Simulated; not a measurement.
# Electron bands of 1T-CdCl₂ monolayer in an electric field

1T-CdCl₂ monolayer; a = 3.848 Å in the plane. Calculated with the PBE functional (a plane-wave cutoff of 420 eV and 12 × 12 × 1 k-points). The field stands at right angles to the layer. Each panel has its zero at its own valence-band top.

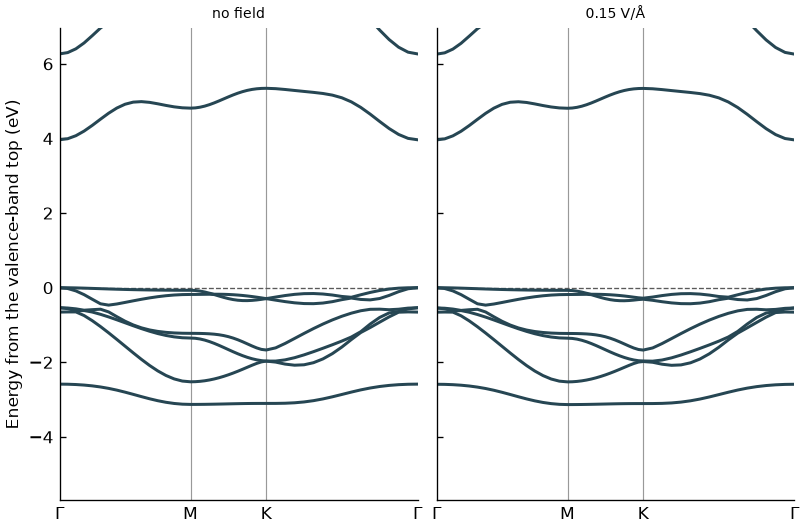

```
   field  gap on the path (eV)  smallest vertical gap (eV)  valence top  conduction bottom
no field                  3.97                        3.97            Γ                  Γ
0.15 V/Å                  3.96                        3.96            Γ                  Γ
```

The gap on this path changes by less than 0.01 eV. PBE as a rule gives too small a gap, so the measured one is probably larger. The run leaves out spin–orbit coupling, which splits some of these bands by up to a few tenths of an eV.

Wall times of the underlying runs (PBE-D3(BJ), CdCl2, 3 atoms, k-mesh 12×12×1, cutoff 420 eV), all on 2 threads of Arm Neoverse V1, shared host:

| run | wall time |
| --- | --- |
| SCF, bands and DOS | 20 s |
| SCF and bands | 12 s |
